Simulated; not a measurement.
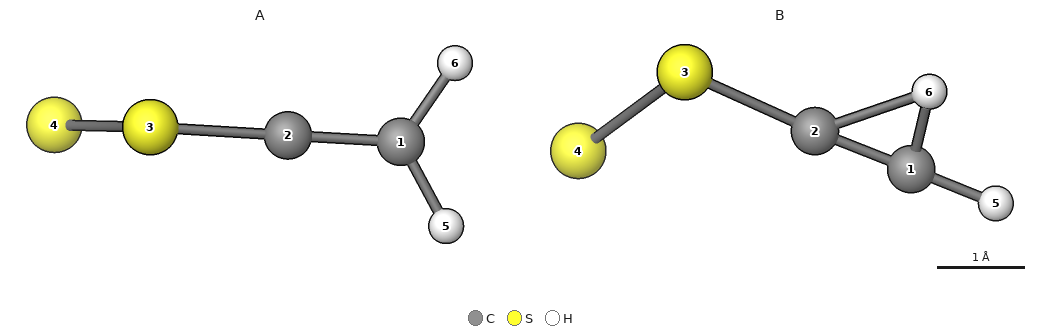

Two geometries of C$_{2}$H$_{2}$S$_{2}$, drawn at one scale. One is the start of a relaxation, the other its converged end. A ball-and-stick model, seen from a free direction.

These are results of RKS PBE-D4/def2-SVP, not measurements. Settings: force threshold 0.03 eV/Å; at most 250 steps.

Which of the two is the end point?

Structure A is the relaxed one. The atom that moves furthest after the best rigid fit is H6 (0.78 Å). By element the largest moves are H 0.78 Å, S 0.67 Å, C 0.36 Å. Among the contacts that change: C2–H6 1.449 → 2.117 Å, C1–C2 1.205 → 1.316 Å, S3–S4 2.055 → 1.980 Å, C2–S3 1.676 → 1.614 Å. Among the angles between lasting bonds that change: C2–C1–H5 179.5° → 121.6°, C2–C1–H6 79.2° → 121.6°, H5–C1–H6 101.2° → 116.8°. After 12 accepted moves (13 points after the start) the energy has fallen by 268.6 kJ/mol. The largest force component goes from 7 to 0.017 eV/Å. The line search rejected the trial step at point 12 of the run, counted from 0.

The run behind this (6 atoms in its input) took 16 s (wall time) on 2 threads of Arm Neoverse V1. Command: `dft run in.yaml --threads 2 --pin off --events-out ev --progress --plain --max-ram 4352MiB`. The host was shared, and the program was a development build.
